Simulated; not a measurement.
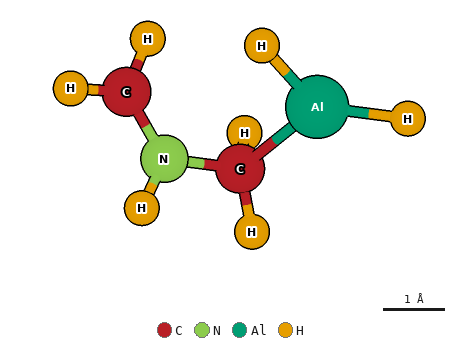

Starting structure of C$_{2}$H$_{7}$AlN (charge +1). The picture is a ball-and-stick view, seen at a tilt.

The run prepares the start of a later molecular dynamics calculation, from a guessed geometry.

These are results of an electronic-structure code, RKS BLYP/STO-3G, not measurements.

Input file:
```yaml
crystal:
  periodic: [false, false, false]
  atoms:
    - { symbol: C, position_ang: [0.06674, 1.45314, 0.6468] }
    - { symbol: "N", position_ang: [-0.70457, 0.4306, 0.58501] }
    - { symbol: C, position_ang: [-0.82714, -0.43577, -0.51256] }
    - { symbol: Al, position_ang: [1.06136, -1.37816, -0.55451] }
    - { symbol: H, position_ang: [0.57371, 1.80256, -0.24426] }
    - { symbol: H, position_ang: [0.16385, 2.01942, 1.56027] }
    - { symbol: H, position_ang: [-1.19208, 0.14386, 1.43586] }
    - { symbol: H, position_ang: [-1.73272, -1.0429, -0.44926] }
    - { symbol: H, position_ang: [-0.84781, 0.12636, -1.45704] }
    - { symbol: H, position_ang: [1.42909, -2.73488, -1.16067] }
    - { symbol: H, position_ang: [2.00958, -0.38421, 0.15035] }
total_charge: 1
basis:
  gaussian: { orbitals: STO-3G }
hamiltonian:
  xc: blyp
relax:
  f_tol: 0.02
  max_steps: 40
scf:
  lower_state_search: "off"
output:
  orbitals: {}
```

Command:
```bash
dft run input.yaml --threads 1 --pin off --max-ram 2048MiB --backend cpu --events-out ev --progress --plain --runs-dir out
```

> Where does the relaxation end?

After 17 accepted moves (18 points after the start) the energy has fallen by 75.2 kJ/mol. The largest force component goes from 3.1 to 0.011 eV/Å. The line search rejected the trial step at point 8 of the run, counted from 0. The largest move after the best rigid fit is that of H11, 1.25 Å. By element the largest moves are H 1.25 Å, C 0.50 Å, Al 0.31 Å, N 0.22 Å. Among the contacts that change: N2–C3 1.404 → 1.515 Å, C3–Al4 2.111 → 2.004 Å, C1–N2 1.282 → 1.341 Å, N2–H7 1.022 → 1.070 Å. Among the angles between lasting bonds that change: C3–Al4–H10 128.2° → 111.8°, N2–C3–Al4 102.3° → 115.2°, Al4–C3–H8 119.7° → 109.3°. Among other motions, groups turn about C3–Al4 by about 35°, N2–C3 by about 25°. Cost: 30 s on 1 thread of Arm Neoverse V1, with other jobs on the host, peak memory 0.11 GiB.

History of the run:

| step | E − E(0), kJ/mol | largest force component, eV/Å | note |
| --- | --- | --- | --- |
| 0 | 0.00 | 3.1387 |  |
| 1 | -54.69 | 1.2873 |  |
| 2 | -63.60 | 0.7118 |  |
| 3 | -66.66 | 0.6674 |  |
| 4 | -70.34 | 0.2351 |  |
| 5 | -71.87 | 0.4261 |  |
| 6 | -72.89 | 0.1900 |  |
| 7 | -73.46 | 0.2221 |  |
| 8 | -73.23 | 0.3033 | rejected |
| 9 | -74.12 | 0.0692 |  |
| 10 | -74.48 | 0.0472 |  |
| 11 | -74.75 | 0.1010 |  |
| 12 | -74.84 | 0.1088 |  |
| 13 | -74.99 | 0.0657 |  |
| 14 | -75.08 | 0.0368 |  |
| 15 | -75.10 | 0.0538 |  |
| 16 | -75.15 | 0.0300 |  |
| 17 | -75.15 | 0.0238 |  |
| 18 | -75.16 | 0.0110 |  |

Final geometry:

```xyz
11

C    -0.2462    1.8410    0.5696
N    -0.5183    0.5291    0.6311
C    -0.4916   -0.4835   -0.4957
Al    1.1097   -1.6876   -0.5213
H    -0.0253    2.3057   -0.4185
H    -0.2389    2.4467    1.5048
H    -0.7350    0.1406    1.6047
H    -1.4131   -1.0987   -0.3590
H    -0.5878    0.0959   -1.4412
H     1.1273   -2.5684   -1.7409
H     2.0190   -1.5207    0.6663
```

The end point in the same view:

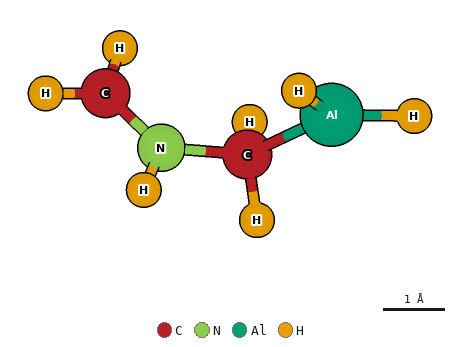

Limits of the set-up: STO-3G is a minimal basis, so the numbers are rough.
